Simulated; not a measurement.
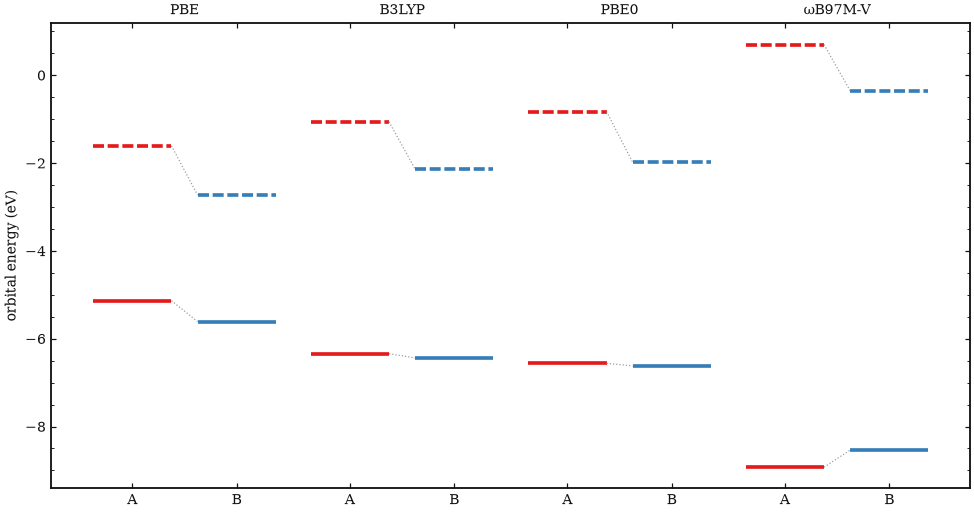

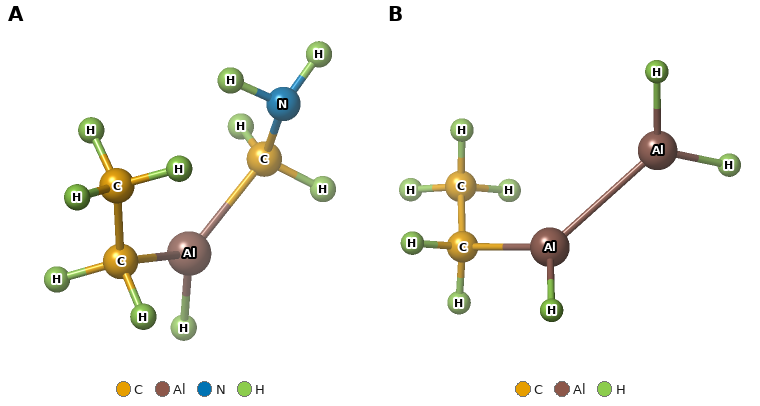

One change: A, C₃H₁₀AlN (SMILES C[CH2][AlH][CH2]N), becomes B, C₂H₈Al₂ (SMILES C[CH2][AlH][AlH2]). CH₄N (bound through C) on Al is replaced by AlH₂. HOMO (solid) and LUMO (dashed) computed in def2-TZVPP at PBE0-D4/def2-TZVP geometries, both minima by their frequencies, gas phase. Empty levels above zero depend strongly on the basis.

Question: What does the change do to HOMO and LUMO?

Answer: PBE: the HOMO falls by 0.47 eV, the LUMO falls by 1.12 eV, and the separation goes from 3.53 to 2.88 eV. B3LYP: the HOMO falls by 0.10 eV, the LUMO falls by 1.08 eV, and the separation goes from 5.28 to 4.30 eV. PBE0: the HOMO falls by 0.06 eV, the LUMO falls by 1.15 eV, and the separation goes from 5.73 to 4.64 eV. ωB97M-V: the HOMO rises by 0.39 eV, the LUMO falls by 1.05 eV, and the separation goes from 9.62 to 8.18 eV.

Question: Do the functionals agree on the effect?

Answer: Not on every direction; the HOMO shift lies between −0.47 and 0.39 eV and the LUMO shift between −1.15 and −1.05 eV, while the separations themselves differ by up to 6.1 eV between functionals.

Note: one conformer of each flexible molecule.
